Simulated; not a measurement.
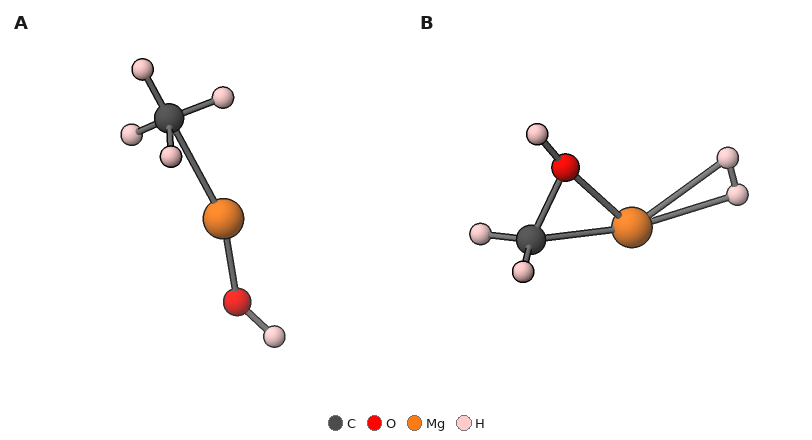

2 stationary structures of one formula. The species has charge +1 and is a spin singlet. Geometries: PBE-D4/def2-SVP. Electronic energies: PBE-D4/def2-SVP, without zero-point energy. No frequency run is at hand to confirm each as a minimum. Each is one conformer, not always the lowest.

Which is lowest in energy, and by how much?

Answer. A is lowest; B lies 221.9 kJ/mol above it.

Run times: of two timed runs behind this (inputs of 8 atoms), the shorter took 19 s of wall time and the longer 27 s, on 2 threads of Intel Xeon Platinum 8488C. The hosts were shared, and the program was a development build.
